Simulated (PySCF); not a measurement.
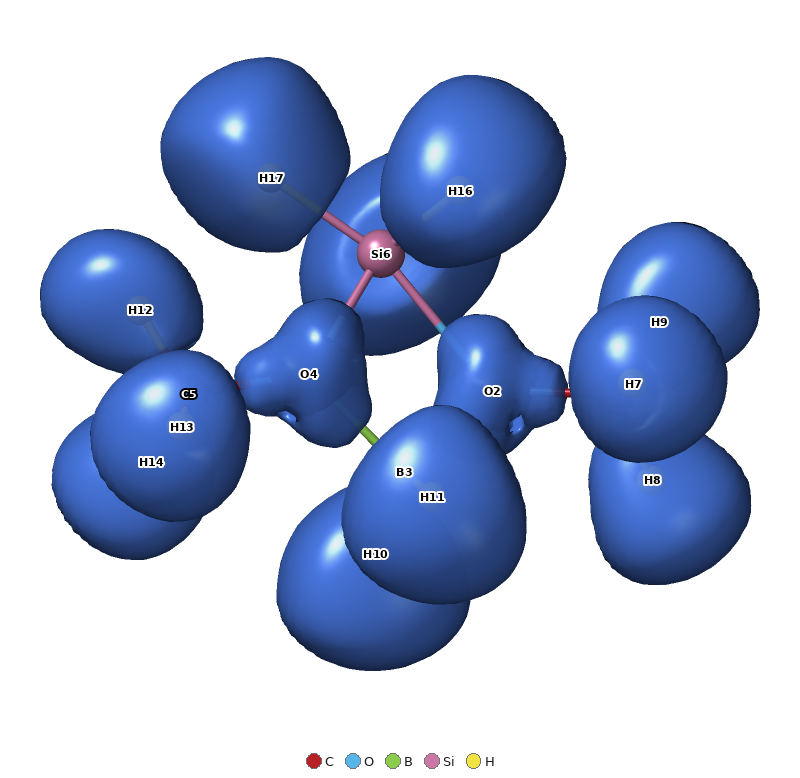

Figure 1: C₂H₁₁BO₂Si. Isosurface of the electron localisation function at 0.75 (blue), seen at a tilt. Core shells and regions of very low density are left out.

Geometry: GFN2-xTB.

These are results of CAM-B3LYP/def2-SVPD, SCF density, gas phase (PySCF), not measurements.

```xyz
17

C     2.3535    0.7076   -0.0045
O     0.9908    0.5823   -0.2860
B     0.3918   -0.6923   -0.7911
O    -0.8970   -0.4271   -0.0309
C    -2.0666   -1.1638   -0.2102
Si   -0.5855    1.0356    0.8080
H     2.6887   -0.0588    0.7031
H     2.9305    0.6081   -0.9276
H     2.5255    1.6953    0.4267
H     0.1976   -0.6751   -1.9677
H     0.9424   -1.6687   -0.3786
H    -2.8411   -0.7617    0.4428
H    -1.8856   -2.2132    0.0378
H    -2.3971   -1.1020   -1.2510
H    -0.6377    2.2476   -0.0033
H     0.2349    0.8591    2.0065
H    -1.9520    1.0391    1.4160
```

> What do the ELF domains correspond to?

The ELF exceeds this value in eleven regions around hydrogen nuclei and two regions on O in which the atom's valence shell and bonds are merged.

Values along some short contacts:
C–O (1.39 Å): the ELF peaks at about 0.90 between the atoms: a shared but strongly polarised pair. B–O (1.50 Å): the ELF peaks at about 0.90 between the atoms (a polar covalent bond).

Cost: the TDDFT CAM-B3LYP/def2-SVPD run behind this (17 atoms in its input) needed 2 min on one thread of Intel Xeon at 2.5 GHz, with a peak memory of 0.99 GiB. The host was shared with other jobs, which can slow a run.
